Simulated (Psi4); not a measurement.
# Property calculation of TiH3ClO3

The run: property calculation of TiH3ClO3. Method and program: PBE0/def2-TZVPP, RKS, dispersion D4 (Psi4 1.11).

The geometry was optimised with PBE0/def2-TZVP.

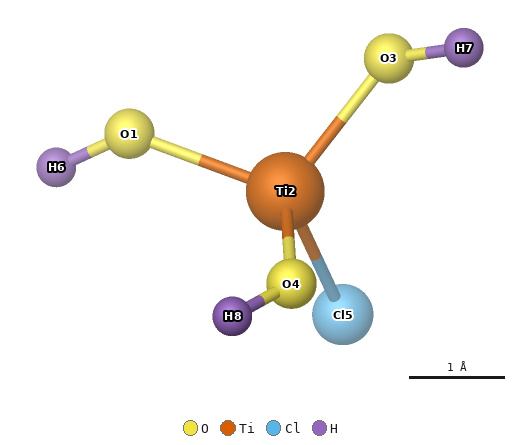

*The input geometry (ball-and-stick view, seen at a tilt; atoms are numbered from 1 in the order of the input). Sticks mark near contacts.*

The input (clh3o3ti.py)
```python
import psi4

psi4.set_memory('3300 MB')
psi4.set_num_threads(2)
psi4.set_output_file('clh3o3ti.out', False)

mol = psi4.geometry("""
O     -0.977841     1.088514     0.826810
Ti     0.106822     0.275644    -0.326574
O      1.735159     0.194036     0.401540
O     -0.458900    -1.368461    -0.707134
Cl     0.138855     1.443453    -2.213801
H     -1.778969     1.606782     0.739541
H      2.420709    -0.469903     0.307295
H     -1.227782    -1.905601    -0.516105
symmetry c1
""")

options = {'scf_type': 'df', 'dft_radial_points': 99, 'dft_spherical_points': 590}
psi4.set_options(options)

energy_value, wavefunction = psi4.energy('pbe0-d4/def2-TZVPP', molecule=mol, return_wfn=True)
psi4.oeprop(wavefunction, 'DIPOLE', 'MULLIKEN_CHARGES', 'LOWDIN_CHARGES', 'WIBERG_LOWDIN_INDICES')
print(f'pbe0-d4/def2-TZVPP energy: {energy_value:.10f} Eh')
```

Command:
```bash
python clh3o3ti.py
```

Log
```
Psi4 1.11 release

   => Loading Basis Set <=

    Name: DEF2-TZVPP
    Role: ORBITAL
    Keyword: BASIS

   => PBE0-D4(BJ,EEQ)ATM: Empirical Dispersion <=

        a1 =       0.400856
        a2 =       5.029288
       alp =      16.000000
        s6 =       1.000000
        s8 =       1.200655
        s9 =       1.000000
        ga =       3.000000
        gc =       2.000000
        wf =       6.000000

         ---------------------------------------------------------
                                   SCF
                              RKS Reference
                        2 Threads,   3147 MiB Core
         ---------------------------------------------------------

  ==> Geometry <==

    Molecular point group: c1
    Full point group: C1

    Geometry (in Angstrom), charge = 0, multiplicity = 1:

       Center              X                  Y                   Z               Mass
    ------------   -----------------  -----------------  -----------------  -----------------
         O           -1.083572090468     0.628976384263     1.455527075030    15.994914619570
         TI           0.001090909532    -0.183893615736     0.302143075030    47.947941980000
         O            1.629427909532    -0.265501615736     1.030257075030    15.994914619570
         O           -0.564631090468    -1.827998615737    -0.078416924970    15.994914619570
         CL           0.033123909532     0.983915384264    -1.585083924970    34.968852682000
         H           -1.884700090468     1.147244384264     1.368258075030     1.007825032230
         H            2.314977909532    -0.929440615736     0.936012075030     1.007825032230
         H           -1.333513090468    -2.365138615736     0.112612075030     1.007825032230

  Running in c1 symmetry.

  Rotational constants: A =      0.10992  B =      0.06759  C =      0.06691 [cm^-1]
  Rotational constants: A =   3295.34574  B =   2026.30676  C =   2006.01080 [MHz]
  Nuclear repulsion =  388.528387692269177

  Charge       = 0
  Multiplicity = 1
  Electrons    = 66
  Nalpha       = 33
  Nbeta        = 33

  ==> Algorithm <==

  SCF Algorithm Type is DF.
  DIIS enabled.
  MOM disabled.
  Fractional occupation disabled.
  Guess Type is SAD.
  Energy threshold   = 1.00e-06
  Density threshold  = 1.00e-06
  Integral threshold = 1.00e-12

  ==> Primary Basis <==

  Basis Set: DEF2-TZVPP
    Blend: DEF2-TZVPP
    Number of shells: 83
    Number of basis functions: 241
    Number of Cartesian functions: 281
    Spherical Harmonics?: true
    Max angular momentum: 4

  ==> DFT Potential <==

   => LibXC <=

    Version 7.1.2

   => Composite Functional: PBE0-D4BJEEQATM <=

    PBE0-d4bjeeqatm Hyb-GGA Exchange-Correlation Functional

    Deriv               =              1
    GGA                 =           TRUE
    Meta                =          FALSE

    Exchange Hybrid     =           TRUE
    MP2 Hybrid          =          FALSE

   => Exchange Functionals <=

    0.7500   Perdew, Burke & Ernzerhof

   => Exact (HF) Exchange <=

    0.2500               HF

   => Correlation Functionals <=

    1.0000   Perdew, Burke & Ernzerhof

   => LibXC Density Thresholds  <==

    XC_HYB_GGA_XC_PBEH:  1.00E-15

   => Molecular Quadrature <=

    Radial Scheme          =       TREUTLER
    Pruning Scheme         =           NONE
    Nuclear Scheme         =       TREUTLER

    Blocking Scheme        =         OCTREE
    BS radius alpha        =              1
    Pruning alpha          =              1
    Radial Points          =             99
    Spherical Points       =            590
    Total Points           =         446564
    Total Blocks           =           3259
    Max Points             =            256
    Max Functions          =            223
    Weights Tolerance      =       1.00E-15

   => Loading Basis Set <=

    Name: (DEF2-TZVPP AUX)
    Role: JKFIT
    Keyword: DF_BASIS_SCF

  ==> Integral Setup <==

  DFHelper Memory: AOs need 0.293 GiB; user supplied 0.359 GiB.
  SCF_SUBTYPE=INCORE selected. In-core MEM_DF algorithm will be used.
  Using in-core AOs.

  ==> MemDFJK: Density-Fitted J/K Matrices <==

    J tasked:                   Yes
    K tasked:                   Yes
    wK tasked:                   No
    Memory [MiB]:               367
    Algorithm:                 Core
    Schwarz Cutoff:           1E-12
    Mask sparsity (%):       7.3036
    Fitting Condition:        1E-10

   => Auxiliary Basis Set <=

  Basis Set: (DEF2-TZVPP AUX)
    Blend: DEF2-UNIVERSAL-JKFIT
    Number of shells: 189
    Number of basis functions: 677
    Number of Cartesian functions: 871
    Spherical Harmonics?: true
    Max angular momentum: 6

  Cached 100.0% of DFT collocation blocks in 1.946 [GiB].

  Minimum eigenvalue in the overlap matrix is 8.3457012645E-04.
  Reciprocal condition number of the overlap matrix is 1.4539442243E-04.
    Using symmetric orthogonalization.

  ==> Pre-Iterations <==

  SCF Guess: Superposition of Atomic Densities via on-the-fly atomic UHF (no occupation information).

   -------------------------
    Irrep   Nso     Nmo
   -------------------------
     A        241     241
   -------------------------
    Total     241     241
   -------------------------

  ==> Iterations <==

                           Total Energy        Delta E     RMS |[F,P]|

   @DF-RKS iter SAD: -1535.69124333020136   -1.53569e+03   0.00000e+00
   @DF-RKS iter   1: -1536.26161648532184   -5.70373e-01   5.75417e-03 DIIS/ADIIS
   @DF-RKS iter   2: -1528.63861052602056    7.62301e+00   2.18944e-02 DIIS/ADIIS
   @DF-RKS iter   3: -1536.53807400562755   -7.89946e+00   4.18564e-03 DIIS/ADIIS
   @DF-RKS iter   4: -1536.82963557104495   -2.91562e-01   1.96085e-03 DIIS/ADIIS
   @DF-RKS iter   5: -1536.91613500802487   -8.64994e-02   3.26362e-04 DIIS/ADIIS
   @DF-RKS iter   6: -1536.91926078986216   -3.12578e-03   6.40030e-05 DIIS
   @DF-RKS iter   7: -1536.91931369590407   -5.29060e-05   3.20458e-05 DIIS
   @DF-RKS iter   8: -1536.91933329778499   -1.96019e-05   1.23926e-05 DIIS
   @DF-RKS iter   9: -1536.91933685702406   -3.55924e-06   1.91648e-06 DIIS
   @DF-RKS iter  10: -1536.91933694328895   -8.62649e-08   5.15751e-07 DIIS
  Energy and wave function converged.

  ==> Post-Iterations <==

   Electrons on quadrature grid:
      Ntotal   =   65.9999991524 ; deviation = -8.476e-07

    Orbital Energies [Eh]
    ---------------------

    Doubly Occupied:

       1A   -179.182415     2A   -101.676042     3A    -20.076209
       4A    -19.224634     5A    -19.222857     6A    -19.217999
       7A    -16.755777     8A    -16.755261     9A    -16.754848
      10A     -9.503681    11A     -7.233469    12A     -7.231597
      13A     -7.231339    14A     -2.478940    15A     -1.582920
      16A     -1.579498    17A     -1.574795    18A     -1.018000
      19A     -1.010479    20A     -1.006132    21A     -0.807213
      22A     -0.533621    23A     -0.525194    24A     -0.520156
      25A     -0.399141    26A     -0.390874    27A     -0.383055
      28A     -0.373364    29A     -0.367306    30A     -0.361759
      31A     -0.352090    32A     -0.325563    33A     -0.321627

    Virtual:

      34A     -0.071532    35A     -0.064564    36A     -0.041186
      37A     -0.032543    38A     -0.017676    39A     -0.005261
      40A      0.046407    41A      0.054420    42A      0.091961
      43A      0.104822    44A      0.122631    45A      0.129972
      46A      0.132343    47A      0.145523    48A      0.176808
      49A      0.183300    50A      0.188559    51A      0.204887
      52A      0.292677    53A      0.320823    54A      0.323197
      55A      0.371155    56A      0.405424    57A      0.419170
      58A      0.421895    59A      0.443785    60A      0.454143
      61A      0.468764    62A      0.479512    63A      0.484761
      64A      0.495481    65A      0.501725    66A      0.520897
      67A      0.528992    68A      0.546727    69A      0.573734
      70A      0.587152    71A      0.595281    72A      0.601404
      73A      0.607553    74A      0.626105    75A      0.660901
      76A      0.669098    77A      0.674572    78A      0.685036
      79A      0.716919    80A      0.743521    81A      0.755653
      82A      0.792462    83A      0.821281    84A      0.864536
      85A      0.913498    86A      0.937174    87A      0.962203
      88A      0.989966    89A      1.023819    90A      1.034448
      91A      1.090708    92A      1.114240    93A      1.187040
      94A      1.226268    95A      1.246999    96A      1.261896
      97A      1.289329    98A      1.303725    99A      1.347964
     100A      1.407456   101A      1.444758   102A      1.468704
     103A      1.488800   104A      1.595914   105A      1.638170
     106A      1.664080   107A      1.701502   108A      1.747388
     109A      1.768098   110A      1.790555   111A      1.804424
     112A      1.817976   113A      1.830952   114A      1.839152
     115A      1.866095   116A      1.884350   117A      1.905650
     118A      1.933105   119A      1.940493   120A      1.973815
     121A      1.996059   122A      2.037692   123A      2.070627
     124A      2.113182   125A      2.119271   126A      2.130091
     127A      2.149948   128A      2.175670   129A      2.213888
     130A      2.265642   131A      2.270614   132A      2.292654
     133A      2.308206   134A      2.331932   135A      2.335771
     136A      2.347705   137A      2.391812   138A      2.483557
     139A      2.512153   140A      2.548257   141A      2.589433
     142A      2.609182   143A      2.639915   144A      2.674104
     145A      2.824013   146A      2.833553   147A      2.872810
     148A      2.935726   149A      2.954594   150A      2.962074
     151A      2.980416   152A      2.988166   153A      3.034609
     154A      3.069059   155A      3.096276   156A      3.112384
     157A      3.124950   158A      3.179842   159A      3.218221
     160A      3.252394   161A      3.271877   162A      3.284236
     163A      3.318911   164A      3.338701   165A      3.355197
     166A      3.360079   167A      3.396841   168A      3.410477
     169A      3.416405   170A      3.469938   171A      3.497505
     172A      3.553098   173A      3.699603   174A      3.714838
     175A      3.738563   176A      3.762339   177A      3.810816
     178A      3.846076   179A      3.865426   180A      3.945700
     181A      3.964058   182A      4.078651   183A      4.108661
     184A      4.122871   185A      4.322227   186A      4.335433
     187A      4.376378   188A      4.393368   189A      4.424263
     190A      4.448716   191A      4.907829   192A      4.956302
     193A      4.994312   194A      5.196105   195A      5.201655
     196A      5.224383   197A      5.234545   198A      5.257980
     199A      5.271591   200A      5.565117   201A      5.578559
     202A      5.599700   203A      5.677892   204A      5.696209
     205A      5.784181   206A      6.388989   207A      6.415350
     208A      6.420644   209A      6.464377   210A      6.523935
     211A      6.552544   212A      6.607963   213A      6.618999
     214A      6.624387   215A      6.654198   216A      6.677525
     217A      6.694083   218A      6.710468   219A      6.722942
     220A      6.744644   221A      6.828400   222A      6.901814
     223A      6.940489   224A      7.268386   225A      7.290807
     226A      7.312224   227A      7.454035   228A      7.507452
     229A      7.549369   230A      8.112483   231A      8.116494
     232A      8.224541   233A      8.228237   234A      8.293005
     235A     10.842469   236A     10.847816   237A     11.309597
     238A     25.063051   239A     43.771608   240A     43.832217
     241A     43.851334

    Final Occupation by Irrep:
              A
    DOCC [    33 ]
    NA   [    33 ]
    NB   [    33 ]

  @DF-RKS Final Energy: -1536.91933694328895

   => Energetics <=

    Nuclear Repulsion Energy =            388.5283876922691775
    One-Electron Energy =               -2887.2160375328776354
    Two-Electron Energy =                1034.8871446367215867
    DFT Exchange-Correlation Energy =     -73.1129031588379519
    Empirical Dispersion Energy =          -0.0059285805639633
    VV10 Nonlocal Energy =                  0.0000000000000000
    Total Energy =                      -1536.9193369432889540

Computation Completed

Properties will be evaluated at   0.000000,   0.000000,   0.000000 [a0]

Properties computed using the SCF density matrix

 Multipole Moments:

 ------------------------------------------------------------------------------------
     Multipole            Electronic (a.u.)      Nuclear  (a.u.)        Total (a.u.)
 ------------------------------------------------------------------------------------

 L = 1.  Multiply by 2.5417464519 to convert [e a0] to [Debye]
 Dipole X            :          0.2890469           -0.8812378           -0.5921909
 Dipole Y            :          1.4891325           -2.2348348           -0.7457023
 Dipole Z            :         -2.1236550            2.6012854            0.4776304
 Magnitude           :                                                    1.0653134

 ------------------------------------------------------------------------------------

	total time  =         44 seconds =       0.73 minutes

Properties will be evaluated at   0.000000,   0.000000,   0.000000 [a0]
OEProp: No title given, name of density matrix used for the following properties is 'SCF density'

 Multipole Moments:

 ------------------------------------------------------------------------------------
     Multipole            Electronic (a.u.)      Nuclear  (a.u.)        Total (a.u.)
 ------------------------------------------------------------------------------------

 L = 1.  Multiply by 2.5417464519 to convert [e a0] to [Debye]
 Dipole X            :          0.2890469           -0.8812378           -0.5921909
 Dipole Y            :          1.4891325           -2.2348348           -0.7457023
 Dipole Z            :         -2.1236550            2.6012854            0.4776304
 Magnitude           :                                                    1.0653134

 ------------------------------------------------------------------------------------
  Mulliken Charges: (a.u.)
   Center  Symbol    Alpha    Beta     Spin     Total
       1     O     4.23233  4.23233  0.00000 -0.46467
       2    TI    10.47582 10.47582  0.00000  1.04836
       3     O     4.22812  4.22812  0.00000 -0.45624
       4     O     4.23442  4.23442  0.00000 -0.46884
       5    CL     8.64311  8.64311  0.00000 -0.28623
       6     H     0.39459  0.39459  0.00000  0.21081
       7     H     0.39629  0.39629  0.00000  0.20741
       8     H     0.39531  0.39531  0.00000  0.20939

   Total alpha = 33.00000, Total beta = 33.00000, Total charge = -0.00000

  Lowdin Charges: (a.u.)
   Center  Symbol    Alpha    Beta     Spin     Total
       1     O     3.86225  3.86225  0.00000  0.27550
       2    TI    11.38475 11.38475  0.00000 -0.76950
       3     O     3.86404  3.86404  0.00000  0.27192
       4     O     3.86283  3.86283  0.00000  0.27434
       5    CL     8.33971  8.33971  0.00000  0.32059
       6     H     0.56174  0.56174  0.00000 -0.12348
       7     H     0.56204  0.56204  0.00000 -0.12409
       8     H     0.56264  0.56264  0.00000 -0.12529

  Total alpha = 33.00000, Total beta = 33.00000, Total charge = -0.00000

  Wiberg Bond Indices using Orthogonal Lowdin Orbitals:

  Irrep: 1 Size: 8 x 8

                 1                   2                   3                   4                   5

    1     0.00000000000000     1.80777145379685     0.04013995021570     0.03951770440622     0.03893077537407
    2     1.80777145379685     0.00000000000000     1.79128715384792     1.80631026271843     2.04782644115829
    3     0.04013995021570     1.79128715384792     0.00000000000000     0.03933988690205     0.04161918440847
    4     0.03951770440622     1.80631026271843     0.03933988690205     0.00000000000000     0.04448640021720
    5     0.03893077537407     2.04782644115829     0.04161918440847     0.04448640021720     0.00000000000000
    6     1.40440983471405     0.20550907336860     0.00440022173211     0.00347601763876     0.00627644481788
    7     0.00426536120616     0.20746280657454     1.40496197964372     0.00545796063351     0.00503330353242
    8     0.00531962548715     0.20272328075875     0.00336328306137     1.40770438848341     0.00522652890954

                 6                   7                   8

    1     1.40440983471405     0.00426536120616     0.00531962548715
    2     0.20550907336860     0.20746280657454     0.20272328075875
    3     0.00440022173211     1.40496197964372     0.00336328306137
    4     0.00347601763876     0.00545796063351     1.40770438848341
    5     0.00627644481788     0.00503330353242     0.00522652890954
    6     0.00000000000000     0.00058553361626     0.00060157858190
    7     0.00058553361626     0.00000000000000     0.00056182573448
    8     0.00060157858190     0.00056182573448     0.00000000000000

  Atomic Valences:

 #  #
 Irrep: 1
      1:    3.340354705200199
      2:    8.068890472223382
      3:    3.325111659811331
      4:    3.346292620999574
      5:    2.189399078417868
      6:    1.625258704469574
      7:    1.628328770941089
      8:    1.625500511016590
```

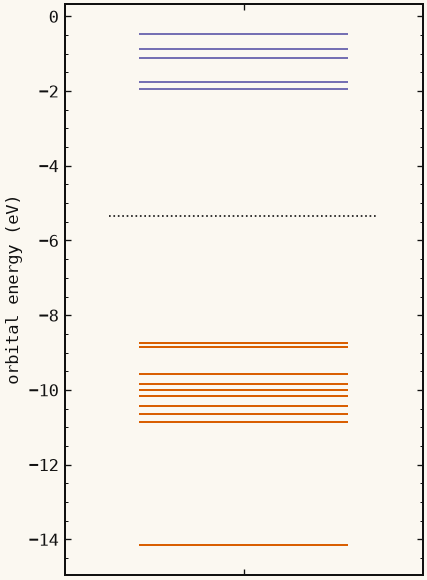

*Orbital energies near the frontier; the dotted line parts filled from empty levels, and levels within 0.02 eV of each other stand side by side.*

Highest filled −8.75 eV, lowest empty −1.95 eV, 6.80 eV apart.

Summary

```tsv
quantity	value
outcome	converged
total energy	−1536.919337 hartree
dispersion energy	−0.005929 hartree
basis functions	241
HOMO	−8.75 eV
LUMO	−1.95 eV
dipole moment	2.71 D
hardware	2 threads of Intel Xeon @ 2.50GHz (Skylake/Cascade Lake), 189 GiB of memory available, shared host
wall time	49 s (CPU time 2.4 min)
peak memory	2.6 GiB
```
